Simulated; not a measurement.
C₃H₉B

```yaml
atoms:
  - { symbol: B, position_ang: [-0.3967, 0.6882, 0.0904] }
  - { symbol: C, position_ang: [0.5014, -0.5854, 0.1113] }
  - { symbol: C, position_ang: [-0.1070, -1.8803, 0.6327] }
  - { symbol: C, position_ang: [-0.0546, 1.9419, -0.7699] }
  - { symbol: H, position_ang: [-0.7746, 1.9512, -1.6028] }
  - { symbol: H, position_ang: [-1.3893, 0.7166, 0.7740] }
  - { symbol: H, position_ang: [0.9881, -0.7338, -0.8611] }
  - { symbol: H, position_ang: [1.3352, -0.2751, 0.7688] }
  - { symbol: H, position_ang: [0.6303, -2.6836, 0.7088] }
  - { symbol: H, position_ang: [-0.5472, -1.7363, 1.6225] }
  - { symbol: H, position_ang: [-0.9058, -2.2320, -0.0254] }
  - { symbol: H, position_ang: [0.9462, 1.9447, -1.2086] }
  - { symbol: H, position_ang: [-0.2260, 2.8837, -0.2405] }
```

The reactant side of a reaction path; geometry: PBE0-D4/def2-TZVP.

The calculation used RKS PBE0-D4/def2-TZVPP.

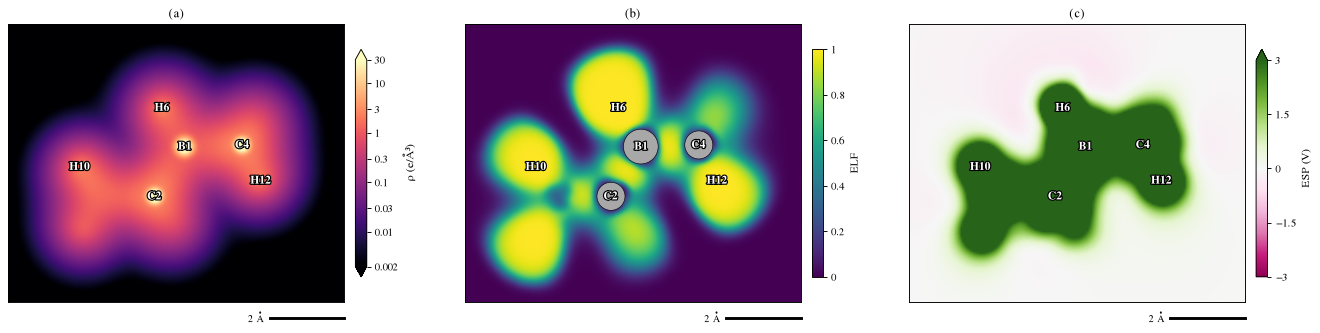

Figure 1. (a) electron density; (b) ELF; (c) molecular electrostatic potential on the plane of atoms C2, B1 and C4. Grey discs cover the atomic cores in the ELF map.

Question: Describe what can be read from this map.

Answer:
- Atoms in the plane: B, C and H.
- C–B (1.56 Å): ρ at the midpoint is about 1.5 e/Å³; the ELF peaks at about 1 between the atoms; a shared electron pair.
- C–H (1.09 Å): ρ is about 2 e/Å³ halfway; the ELF climbs to about 1 towards the hydrogen, as it does in any bond to H (an ordinary covalent bond to hydrogen).
- B–H (1.21 Å): ρ at the midpoint is about 1.2 e/Å³; the ELF climbs to about 1 towards the hydrogen (a covalent bond by its length).
- In this plane, outside the dense part of the molecule, the potential is most negative (−0.4 V) near H6.

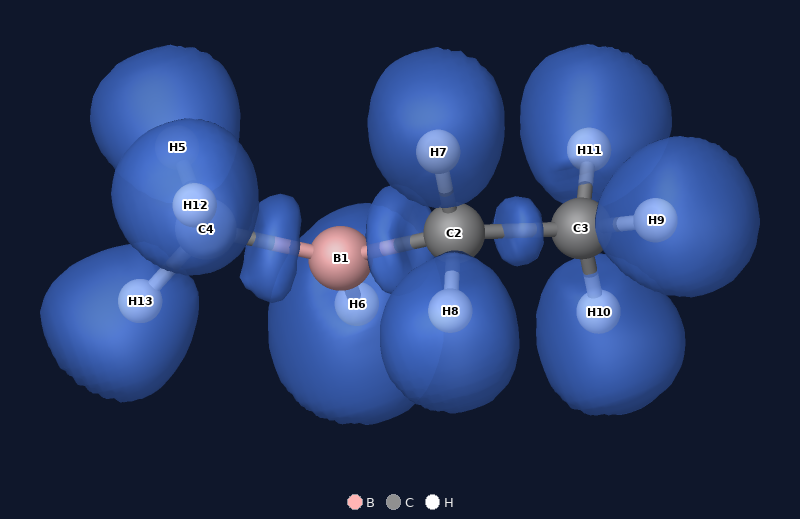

Figure 2. Isosurface of the ELF at 0.85 (blue), seen from one side. Core shells and regions of very low density are left out.

Question: Identify the bonds, lone pairs and shells in this picture.

Answer: The surface consists of two regions between bonded B–C atoms (shared pairs), one region between bonded C–C atoms (shared pairs) and nine regions around hydrogen nuclei.


C–C (1.52 Å): the ELF peaks at about 0.95 between the atoms (a shared electron pair).

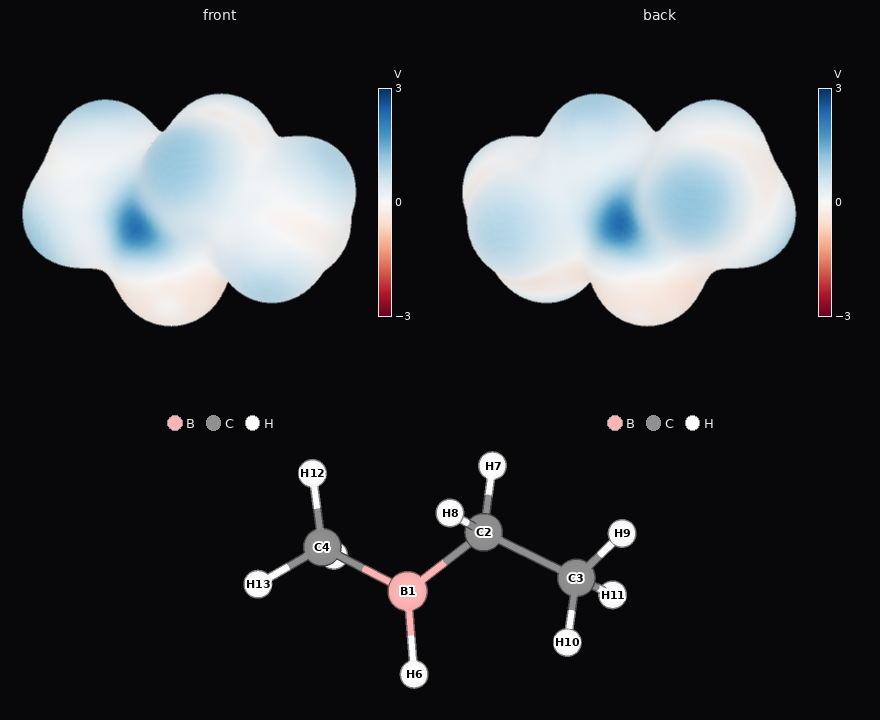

Figure 3. The electrostatic potential painted on the density surface at 0.004 e/bohr³, seen from the front and from behind; the colour scale runs from red (negative) to blue (positive). The bare structure is drawn below in the same view.

Question: Describe the electrostatic potential map.

Answer: The most negative region (about −0.3 V, or −7 kcal/mol for a unit charge) lies over H6, the most positive (about +2.2 V, or +51 kcal/mol for a unit charge) over B1.

Cost: the PBE0-D4/def2-TZVPP run behind this (13 atoms in its input) needed 4.9 s of wall time on 4 threads of Intel Xeon at 2.5 GHz. The command was `dft run in.yaml --threads 4 --pin off --events-out ev --progress --plain --max-ram 9574MiB`. The host was shared with other jobs. The program was a development build.
